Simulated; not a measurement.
**Molecular dynamics, with input and output: C2H7BSi (part 1 of 5)**

- system: C2H7BSi
- method: RKS PBE/6-31G*

It belongs to a series of runs on one base structure; here: dynamics from the highest image of the converged band. Figures and captions count atoms from 1; the log counts them from 0 in places.

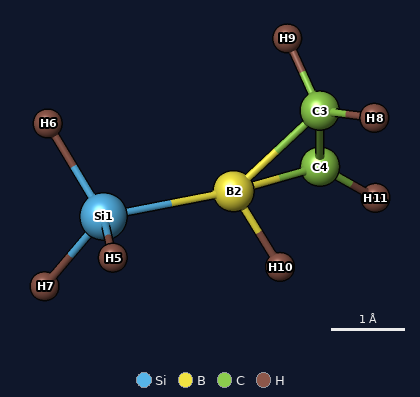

Fig. 1: The input geometry (ball-and-stick view, seen at a tilt; atoms are numbered from 1 in the order of the input).

## The input
```yaml
crystal:
  periodic: [false, false, false]
  atoms:
    - { symbol: Si, position_ang: [-0.84777, 1.401158, -0.834013] }
    - { symbol: B, position_ang: [0.306601, -0.060088, -0.154474] }
    - { symbol: C, position_ang: [0.176824, -1.042178, 1.209112] }
    - { symbol: C, position_ang: [1.355159, -0.941989, 0.384256] }
    - { symbol: H, position_ang: [-2.168389, 0.842709, -1.284492] }
    - { symbol: H, position_ang: [-1.124546, 2.390775, 0.26315] }
    - { symbol: H, position_ang: [-0.252065, 2.146389, -1.994968] }
    - { symbol: H, position_ang: [-0.42233, -1.960066, 1.316604] }
    - { symbol: H, position_ang: [0.148405, -0.380572, 2.083668] }
    - { symbol: H, position_ang: [0.730352, -0.834471, -1.056971] }
    - { symbol: H, position_ang: [2.163159, -1.618566, 0.088626] }
basis:
  gaussian: { orbitals: "6-31G*" }
hamiltonian:
  xc: pbe
md:
  timestep: 0.5
  n_steps: 200
  ensemble: nve
  temperature: 100.0
  initial_velocities: maxwell_boltzmann
  seed: 7711
```

Hardware: 1 thread of Arm Neoverse V1, 24 GiB of memory available, shared host.

Launch command:
```bash
dft run input.yaml --threads 1 --pin off --max-ram 2048MiB --backend cpu --events-out ev --progress --plain --runs-dir out
```

## What the program printed
```
Engine: dft, aarch64-unknown-linux-gnu
Functional definition: PBE
  parameter kappa = 0.804
  parameter beta = 0.06672455060314922
  exchange = pbe_x(kappa = kappa, mu = beta*pi^2/3)
  correlation = pbe_c(beta = beta)
989 factors; their error is unknown
mean field evaluation 1: about -10723.9200 eV, gradient 4.8e1 eV
mean field evaluation 2: about -10712.4510 eV, gradient 7.8e1 eV
mean field evaluation 4: about -10729.8162 eV, gradient 9.8e0 eV
mean field evaluation 8: about -10730.0868 eV, gradient 1.6e-1 eV
mean field evaluation 16: about -10729.9994 eV, gradient 2.4e-4 eV
mean field -10729.99942266 eV, -394.3202057281 hartree, gradient 4.2e-5 eV, S^2 0.000000; 0 other end points of the search recorded, 0 dependent functions left out
the calculation of the forces begins
reference -10729.99945528 eV, -394.3202069266 hartree; 19, 19 occupied and 59, 59 virtual orbitals, 989 factors
md step     0: t =     0.00 fs  T =   100.0 K  F+E_penalty+E_count = -10729.99942266 eV  E_kin = 0.116334 eV  conserved = -10729.88308866 eV  (27 SCF iters)
these checks for a lower state are left out or cut short: starts, cluster_reference, orbital_swaps, neighbouring_geometries, increment
989 factors; their error is unknown
mean field -10729.99749075 eV, -394.3201347315 hartree, gradient 1.0e-5 eV, S^2 0.000000; 0 other end points of the search recorded, 0 dependent functions left out
the calculation of the forces begins
reference -10729.99752335 eV, -394.3201359297 hartree; 19, 19 occupied and 59, 59 virtual orbitals, 989 factors
md step     1: t =     0.50 fs  T =    98.4 K  F+E_penalty+E_count = -10729.99749075 eV  E_kin = 0.114428 eV  conserved = -10729.88306296 eV  (31 SCF iters)
[... from here on the SCF iterations and repeated set-up lines of each step are left out, up to the last step ...]
md step     2: t =     1.00 fs  T =    93.9 K  F+E_penalty+E_count = -10729.99220894 eV  E_kin = 0.109223 eV  conserved = -10729.88298578 eV  (32 SCF iters)
md step     3: t =     1.50 fs  T =    87.6 K  F+E_penalty+E_count = -10729.98479646 eV  E_kin = 0.101917 eV  conserved = -10729.88287975 eV  (31 SCF iters)
md step     4: t =     2.00 fs  T =    80.9 K  F+E_penalty+E_count = -10729.97691586 eV  E_kin = 0.094137 eV  conserved = -10729.88277934 eV  (31 SCF iters)
md step     5: t =     2.50 fs  T =    75.1 K  F+E_penalty+E_count = -10729.97013563 eV  E_kin = 0.087417 eV  conserved = -10729.88271844 eV  (32 SCF iters)
md step     6: t =     3.00 fs  T =    71.1 K  F+E_penalty+E_count = -10729.96540851 eV  E_kin = 0.082693 eV  conserved = -10729.88271561 eV  (32 SCF iters)
md step     7: t =     3.50 fs  T =    68.8 K  F+E_penalty+E_count = -10729.96278225 eV  E_kin = 0.080016 eV  conserved = -10729.88276674 eV  (32 SCF iters)
md step     8: t =     4.00 fs  T =    67.6 K  F+E_penalty+E_count = -10729.96146304 eV  E_kin = 0.078616 eV  conserved = -10729.88284720 eV  (31 SCF iters)
md step     9: t =     4.50 fs  T =    66.4 K  F+E_penalty+E_count = -10729.96019514 eV  E_kin = 0.077272 eV  conserved = -10729.88292298 eV  (31 SCF iters)
md step    10: t =     5.00 fs  T =    64.3 K  F+E_penalty+E_count = -10729.95778430 eV  E_kin = 0.074819 eV  conserved = -10729.88296548 eV  (32 SCF iters)
md step    11: t =     5.50 fs  T =    60.7 K  F+E_penalty+E_count = -10729.95354661 eV  E_kin = 0.070586 eV  conserved = -10729.88296088 eV  (32 SCF iters)
md step    12: t =     6.00 fs  T =    55.5 K  F+E_penalty+E_count = -10729.94753072 eV  E_kin = 0.064618 eV  conserved = -10729.88291262 eV  (32 SCF iters)
md step    13: t =     6.50 fs  T =    49.5 K  F+E_penalty+E_count = -10729.94047140 eV  E_kin = 0.057634 eV  conserved = -10729.88283760 eV  (32 SCF iters)
md step    14: t =     7.00 fs  T =    43.6 K  F+E_penalty+E_count = -10729.93353191 eV  E_kin = 0.050773 eV  conserved = -10729.88275859 eV  (32 SCF iters)
md step    15: t =     7.50 fs  T =    38.9 K  F+E_penalty+E_count = -10729.92794649 eV  E_kin = 0.045249 eV  conserved = -10729.88269771 eV  (32 SCF iters)
md step    16: t =     8.00 fs  T =    36.1 K  F+E_penalty+E_count = -10729.92467262 eV  E_kin = 0.042002 eV  conserved = -10729.88267038 eV  (32 SCF iters)
md step    17: t =     8.50 fs  T =    35.6 K  F+E_penalty+E_count = -10729.92414163 eV  E_kin = 0.041459 eV  conserved = -10729.88268299 eV  (28 SCF iters)
md step    18: t =     9.00 fs  T =    37.3 K  F+E_penalty+E_count = -10729.92615568 eV  E_kin = 0.043424 eV  conserved = -10729.88273176 eV  (32 SCF iters)
md step    19: t =     9.50 fs  T =    40.5 K  F+E_penalty+E_count = -10729.92994933 eV  E_kin = 0.047146 eV  conserved = -10729.88280321 eV  (33 SCF iters)
md step    20: t =    10.00 fs  T =    44.3 K  F+E_penalty+E_count = -10729.93440337 eV  E_kin = 0.051526 eV  conserved = -10729.88287732 eV  (33 SCF iters)
md step    21: t =    10.50 fs  T =    47.7 K  F+E_penalty+E_count = -10729.93836505 eV  E_kin = 0.055433 eV  conserved = -10729.88293157 eV  (33 SCF iters)
md step    22: t =    11.00 fs  T =    49.9 K  F+E_penalty+E_count = -10729.94100063 eV  E_kin = 0.058053 eV  conserved = -10729.88294794 eV  (33 SCF iters)
md step    23: t =    11.50 fs  T =    50.9 K  F+E_penalty+E_count = -10729.94207548 eV  E_kin = 0.059156 eV  conserved = -10729.88291919 eV  (33 SCF iters)
md step    24: t =    12.00 fs  T =    50.9 K  F+E_penalty+E_count = -10729.94205824 eV  E_kin = 0.059204 eV  conserved = -10729.88285398 eV  (33 SCF iters)
md step    25: t =    12.50 fs  T =    50.9 K  F+E_penalty+E_count = -10729.94197915 eV  E_kin = 0.059203 eV  conserved = -10729.88277599 eV  (33 SCF iters)
md step    26: t =    13.00 fs  T =    51.9 K  F+E_penalty+E_count = -10729.94305848 eV  E_kin = 0.060342 eV  conserved = -10729.88271624 eV  (32 SCF iters)
md step    27: t =    13.50 fs  T =    54.6 K  F+E_penalty+E_count = -10729.94622466 eV  E_kin = 0.063524 eV  conserved = -10729.88270095 eV  (31 SCF iters)
md step    28: t =    14.00 fs  T =    59.3 K  F+E_penalty+E_count = -10729.95171209 eV  E_kin = 0.068973 eV  conserved = -10729.88273955 eV  (32 SCF iters)
md step    29: t =    14.50 fs  T =    65.4 K  F+E_penalty+E_count = -10729.95891731 eV  E_kin = 0.076097 eV  conserved = -10729.88282004 eV  (32 SCF iters)
md step    30: t =    15.00 fs  T =    71.9 K  F+E_penalty+E_count = -10729.96658455 eV  E_kin = 0.083671 eV  conserved = -10729.88291369 eV  (32 SCF iters)
md step    31: t =    15.50 fs  T =    77.6 K  F+E_penalty+E_count = -10729.97324618 eV  E_kin = 0.090258 eV  conserved = -10729.88298818 eV  (31 SCF iters)
md step    32: t =    16.00 fs  T =    81.4 K  F+E_penalty+E_count = -10729.97773061 eV  E_kin = 0.094712 eV  conserved = -10729.88301877 eV  (32 SCF iters)
md step    33: t =    16.50 fs  T =    83.0 K  F+E_penalty+E_count = -10729.97954688 eV  E_kin = 0.096550 eV  conserved = -10729.88299720 eV  (32 SCF iters)
md step    34: t =    17.00 fs  T =    82.6 K  F+E_penalty+E_count = -10729.97902002 eV  E_kin = 0.096088 eV  conserved = -10729.88293177 eV  (32 SCF iters)
md step    35: t =    17.50 fs  T =    81.1 K  F+E_penalty+E_count = -10729.97716655 eV  E_kin = 0.094324 eV  conserved = -10729.88284252 eV  (28 SCF iters)
md step    36: t =    18.00 fs  T =    79.6 K  F+E_penalty+E_count = -10729.97538395 eV  E_kin = 0.092630 eV  conserved = -10729.88275399 eV  (32 SCF iters)
md step    37: t =    18.50 fs  T =    79.4 K  F+E_penalty+E_count = -10729.97506674 eV  E_kin = 0.092379 eV  conserved = -10729.88268776 eV  (32 SCF iters)
md step    38: t =    19.00 fs  T =    81.3 K  F+E_penalty+E_count = -10729.97726043 eV  E_kin = 0.094602 eV  conserved = -10729.88265836 eV  (31 SCF iters)
md step    39: t =    19.50 fs  T =    85.8 K  F+E_penalty+E_count = -10729.98243029 eV  E_kin = 0.099760 eV  conserved = -10729.88267016 eV  (32 SCF iters)
md step    40: t =    20.00 fs  T =    92.6 K  F+E_penalty+E_count = -10729.99039044 eV  E_kin = 0.107674 eV  conserved = -10729.88271682 eV  (32 SCF iters)
md step    41: t =    20.50 fs  T =   101.1 K  F+E_penalty+E_count = -10730.00040270 eV  E_kin = 0.117620 eV  conserved = -10729.88278311 eV  (32 SCF iters)
md step    42: t =    21.00 fs  T =   110.5 K  F+E_penalty+E_count = -10730.01142122 eV  E_kin = 0.128573 eV  conserved = -10729.88284790 eV  (31 SCF iters)
md step    43: t =    21.50 fs  T =   119.9 K  F+E_penalty+E_count = -10730.02242925 eV  E_kin = 0.139540 eV  conserved = -10729.88288925 eV  (32 SCF iters)
md step    44: t =    22.00 fs  T =   128.8 K  F+E_penalty+E_count = -10730.03278391 eV  E_kin = 0.149893 eV  conserved = -10729.88289110 eV  (31 SCF iters)
md step    45: t =    22.50 fs  T =   137.2 K  F+E_penalty+E_count = -10730.04246583 eV  E_kin = 0.159617 eV  conserved = -10729.88284926 eV  (31 SCF iters)
md step    46: t =    23.00 fs  T =   145.6 K  F+E_penalty+E_count = -10730.05213926 eV  E_kin = 0.169364 eV  conserved = -10729.88277528 eV  (31 SCF iters)
md step    47: t =    23.50 fs  T =   155.0 K  F+E_penalty+E_count = -10730.06297215 eV  E_kin = 0.180278 eV  conserved = -10729.88269406 eV  (31 SCF iters)
md step    48: t =    24.00 fs  T =   166.4 K  F+E_penalty+E_count = -10730.07625026 eV  E_kin = 0.193614 eV  conserved = -10729.88263601 eV  (31 SCF iters)
md step    49: t =    24.50 fs  T =   180.8 K  F+E_penalty+E_count = -10730.09290908 eV  E_kin = 0.210283 eV  conserved = -10729.88262589 eV  (31 SCF iters)
md step    50: t =    25.00 fs  T =   198.1 K  F+E_penalty+E_count = -10730.11315943 eV  E_kin = 0.230487 eV  conserved = -10729.88267222 eV  (31 SCF iters)
md step    51: t =    25.50 fs  T =   218.0 K  F+E_penalty+E_count = -10730.13636140 eV  E_kin = 0.253598 eV  conserved = -10729.88276374 eV  (30 SCF iters)
md step    52: t =    26.00 fs  T =   239.2 K  F+E_penalty+E_count = -10730.16119966 eV  E_kin = 0.278325 eV  conserved = -10729.88287442 eV  (31 SCF iters)
md step    53: t =    26.50 fs  T =   260.6 K  F+E_penalty+E_count = -10730.18608568 eV  E_kin = 0.303112 eV  conserved = -10729.88297408 eV  (27 SCF iters)
md step    54: t =    27.00 fs  T =   280.7 K  F+E_penalty+E_count = -10730.20962568 eV  E_kin = 0.326587 eV  conserved = -10729.88303917 eV  (31 SCF iters)
md step    55: t =    27.50 fs  T =   299.1 K  F+E_penalty+E_count = -10730.23099030 eV  E_kin = 0.347933 eV  conserved = -10729.88305766 eV  (30 SCF iters)
md step    56: t =    28.00 fs  T =   315.5 K  F+E_penalty+E_count = -10730.25009415 eV  E_kin = 0.367064 eV  conserved = -10729.88303063 eV  (31 SCF iters)
md step    57: t =    28.50 fs  T =   330.6 K  F+E_penalty+E_count = -10730.26757457 eV  E_kin = 0.384607 eV  conserved = -10729.88296718 eV  (30 SCF iters)
md step    58: t =    29.00 fs  T =   345.3 K  F+E_penalty+E_count = -10730.28462774 eV  E_kin = 0.401746 eV  conserved = -10729.88288132 eV  (30 SCF iters)
md step    59: t =    29.50 fs  T =   361.0 K  F+E_penalty+E_count = -10730.30276193 eV  E_kin = 0.419972 eV  conserved = -10729.88278954 eV  (31 SCF iters)
md step    60: t =    30.00 fs  T =   378.9 K  F+E_penalty+E_count = -10730.32350923 eV  E_kin = 0.440798 eV  conserved = -10729.88271124 eV  (30 SCF iters)
md step    61: t =    30.50 fs  T =   400.1 K  F+E_penalty+E_count = -10730.34810858 eV  E_kin = 0.465442 eV  conserved = -10729.88266678 eV  (30 SCF iters)
md step    62: t =    31.00 fs  T =   425.1 K  F+E_penalty+E_count = -10730.37718988 eV  E_kin = 0.494516 eV  conserved = -10729.88267350 eV  (28 SCF iters)
md step    63: t =    31.50 fs  T =   453.7 K  F+E_penalty+E_count = -10730.41052981 eV  E_kin = 0.527792 eV  conserved = -10729.88273802 eV  (29 SCF iters)
md step    64: t =    32.00 fs  T =   484.9 K  F+E_penalty+E_count = -10730.44699121 eV  E_kin = 0.564142 eV  conserved = -10729.88284902 eV  (29 SCF iters)
md step    65: t =    32.50 fs  T =   517.3 K  F+E_penalty+E_count = -10730.48473813 eV  E_kin = 0.601761 eV  conserved = -10729.88297756 eV  (29 SCF iters)
md step    66: t =    33.00 fs  T =   549.0 K  F+E_penalty+E_count = -10730.52171307 eV  E_kin = 0.638627 eV  conserved = -10729.88308625 eV  (29 SCF iters)
md step    67: t =    33.50 fs  T =   578.6 K  F+E_penalty+E_count = -10730.55622818 eV  E_kin = 0.673083 eV  conserved = -10729.88314534 eV  (29 SCF iters)
md step    68: t =    34.00 fs  T =   605.4 K  F+E_penalty+E_count = -10730.58743558 eV  E_kin = 0.704291 eV  conserved = -10729.88314474 eV  (29 SCF iters)
md step    69: t =    34.50 fs  T =   629.6 K  F+E_penalty+E_count = -10730.61548597 eV  E_kin = 0.732388 eV  conserved = -10729.88309802 eV  (28 SCF iters)
md step    70: t =    35.00 fs  T =   651.8 K  F+E_penalty+E_count = -10730.64132187 eV  E_kin = 0.758287 eV  conserved = -10729.88303519 eV  (27 SCF iters)
md step    71: t =    35.50 fs  T =   673.3 K  F+E_penalty+E_count = -10730.66621738 eV  E_kin = 0.783229 eV  conserved = -10729.88298794 eV  (28 SCF iters)
md step    72: t =    36.00 fs  T =   694.8 K  F+E_penalty+E_count = -10730.69127959 eV  E_kin = 0.808303 eV  conserved = -10729.88297701 eV  (28 SCF iters)
md step    73: t =    36.50 fs  T =   717.0 K  F+E_penalty+E_count = -10730.71711098 eV  E_kin = 0.834106 eV  conserved = -10729.88300545 eV  (28 SCF iters)
md step    74: t =    37.00 fs  T =   739.8 K  F+E_penalty+E_count = -10730.74373131 eV  E_kin = 0.860669 eV  conserved = -10729.88306198 eV  (28 SCF iters)
md step    75: t =    37.50 fs  T =   763.0 K  F+E_penalty+E_count = -10730.77071647 eV  E_kin = 0.887586 eV  conserved = -10729.88313050 eV  (28 SCF iters)
md step    76: t =    38.00 fs  T =   785.9 K  F+E_penalty+E_count = -10730.79741918 eV  E_kin = 0.914220 eV  conserved = -10729.88319900 eV  (28 SCF iters)
md step    77: t =    38.50 fs  T =   807.9 K  F+E_penalty+E_count = -10730.82313432 eV  E_kin = 0.939870 eV  conserved = -10729.88326407 eV  (28 SCF iters)
md step    78: t =    39.00 fs  T =   828.5 K  F+E_penalty+E_count = -10730.84714136 eV  E_kin = 0.963813 eV  conserved = -10729.88332862 eV  (28 SCF iters)
md step    79: t =    39.50 fs  T =   846.9 K  F+E_penalty+E_count = -10730.86865696 eV  E_kin = 0.985262 eV  conserved = -10729.88339457 eV  (28 SCF iters)
md step    80: t =    40.00 fs  T =   862.5 K  F+E_penalty+E_count = -10730.88679964 eV  E_kin = 1.003344 eV  conserved = -10729.88345605 eV  (28 SCF iters)
md step    81: t =    40.50 fs  T =   874.4 K  F+E_penalty+E_count = -10730.90066696 eV  E_kin = 1.017169 eV  conserved = -10729.88349826 eV  (29 SCF iters)
md step    82: t =    41.00 fs  T =   882.0 K  F+E_penalty+E_count = -10730.90954667 eV  E_kin = 1.026043 eV  conserved = -10729.88350403 eV  (29 SCF iters)
md step    83: t =    41.50 fs  T =   885.1 K  F+E_penalty+E_count = -10730.91316324 eV  E_kin = 1.029696 eV  conserved = -10729.88346761 eV  (29 SCF iters)
md step    84: t =    42.00 fs  T =   884.0 K  F+E_penalty+E_count = -10730.91176384 eV  E_kin = 1.028356 eV  conserved = -10729.88340790 eV  (28 SCF iters)
md step    85: t =    42.50 fs  T =   878.9 K  F+E_penalty+E_count = -10730.90587485 eV  E_kin = 1.022510 eV  conserved = -10729.88336465 eV  (28 SCF iters)
md step    86: t =    43.00 fs  T =   870.3 K  F+E_penalty+E_count = -10730.89578615 eV  E_kin = 1.012412 eV  conserved = -10729.88337445 eV  (28 SCF iters)
md step    87: t =    43.50 fs  T =   857.6 K  F+E_penalty+E_count = -10730.88109774 eV  E_kin = 0.997657 eV  conserved = -10729.88344097 eV  (29 SCF iters)
md step    88: t =    44.00 fs  T =   840.0 K  F+E_penalty+E_count = -10730.86073066 eV  E_kin = 0.977205 eV  conserved = -10729.88352519 eV  (28 SCF iters)
md step    89: t =    44.50 fs  T =   816.6 K  F+E_penalty+E_count = -10730.83352339 eV  E_kin = 0.949956 eV  conserved = -10729.88356691 eV  (29 SCF iters)
md step    90: t =    45.00 fs  T =   787.0 K  F+E_penalty+E_count = -10730.79909746 eV  E_kin = 0.915574 eV  conserved = -10729.88352336 eV  (28 SCF iters)
md step    91: t =    45.50 fs  T =   752.2 K  F+E_penalty+E_count = -10730.75845032 eV  E_kin = 0.875056 eV  conserved = -10729.88339396 eV  (28 SCF iters)
md step    92: t =    46.00 fs  T =   714.1 K  F+E_penalty+E_count = -10730.71392317 eV  E_kin = 0.830707 eV  conserved = -10729.88321646 eV  (30 SCF iters)
md step    93: t =    46.50 fs  T =   675.3 K  F+E_penalty+E_count = -10730.66860245 eV  E_kin = 0.785560 eV  conserved = -10729.88304279 eV  (28 SCF iters)
md step    94: t =    47.00 fs  T =   638.3 K  F+E_penalty+E_count = -10730.62550955 eV  E_kin = 0.742596 eV  conserved = -10729.88291348 eV  (27 SCF iters)
md step    95: t =    47.50 fs  T =   605.3 K  F+E_penalty+E_count = -10730.58695863 eV  E_kin = 0.704114 eV  conserved = -10729.88284464 eV  (29 SCF iters)
md step    96: t =    48.00 fs  T =   577.2 K  F+E_penalty+E_count = -10730.55428165 eV  E_kin = 0.671452 eV  conserved = -10729.88282994 eV  (28 SCF iters)
md step    97: t =    48.50 fs  T =   554.5 K  F+E_penalty+E_count = -10730.52789201 eV  E_kin = 0.645038 eV  conserved = -10729.88285416 eV  (29 SCF iters)
md step    98: t =    49.00 fs  T =   536.9 K  F+E_penalty+E_count = -10730.50750874 eV  E_kin = 0.624605 eV  conserved = -10729.88290354 eV  (29 SCF iters)
md step    99: t =    49.50 fs  T =   523.8 K  F+E_penalty+E_count = -10730.49237142 eV  E_kin = 0.609401 eV  conserved = -10729.88297086 eV  (27 SCF iters)
md step   100: t =    50.00 fs  T =   514.3 K  F+E_penalty+E_count = -10730.48136714 eV  E_kin = 0.598314 eV  conserved = -10729.88305329 eV  (29 SCF iters)
md step   101: t =    50.50 fs  T =   507.1 K  F+E_penalty+E_count = -10730.47310554 eV  E_kin = 0.589961 eV  conserved = -10729.88314420 eV  (29 SCF iters)
md step   102: t =    51.00 fs  T =   501.0 K  F+E_penalty+E_count = -10730.46605059 eV  E_kin = 0.582824 eV  conserved = -10729.88322708 eV  (29 SCF iters)
md step   103: t =    51.50 fs  T =   494.7 K  F+E_penalty+E_count = -10730.45879829 eV  E_kin = 0.575522 eV  conserved = -10729.88327586 eV  (29 SCF iters)
md step   104: t =    52.00 fs  T =   487.6 K  F+E_penalty+E_count = -10730.45049112 eV  E_kin = 0.567227 eV  conserved = -10729.88326405 eV  (29 SCF iters)
md step   105: t =    52.50 fs  T =   479.7 K  F+E_penalty+E_count = -10730.44121577 eV  E_kin = 0.558032 eV  conserved = -10729.88318340 eV  (30 SCF iters)
md step   106: t =    53.00 fs  T =   472.0 K  F+E_penalty+E_count = -10730.43211449 eV  E_kin = 0.549056 eV  conserved = -10729.88305898 eV  (30 SCF iters)
md step   107: t =    53.50 fs  T =   465.9 K  F+E_penalty+E_count = -10730.42499292 eV  E_kin = 0.542046 eV  conserved = -10729.88294698 eV  (31 SCF iters)
md step   108: t =    54.00 fs  T =   462.9 K  F+E_penalty+E_count = -10730.42147258 eV  E_kin = 0.538565 eV  conserved = -10729.88290708 eV  (31 SCF iters)
md step   109: t =    54.50 fs  T =   463.4 K  F+E_penalty+E_count = -10730.42209923 eV  E_kin = 0.539135 eV  conserved = -10729.88296421 eV  (31 SCF iters)
md step   110: t =    55.00 fs  T =   466.7 K  F+E_penalty+E_count = -10730.42596691 eV  E_kin = 0.542878 eV  conserved = -10729.88308919 eV  (31 SCF iters)
md step   111: t =    55.50 fs  T =   471.0 K  F+E_penalty+E_count = -10730.43113956 eV  E_kin = 0.547922 eV  conserved = -10729.88321718 eV  (29 SCF iters)
md step   112: t =    56.00 fs  T =   474.8 K  F+E_penalty+E_count = -10730.43561533 eV  E_kin = 0.552328 eV  conserved = -10729.88328767 eV  (29 SCF iters)
```

The PBE/6-31G* dynamics run behind this (11 atoms in its input) took 8.9 min (wall time) on one thread of Arm Neoverse V1. The machine was shared, so the time is rough. The program was a development build.
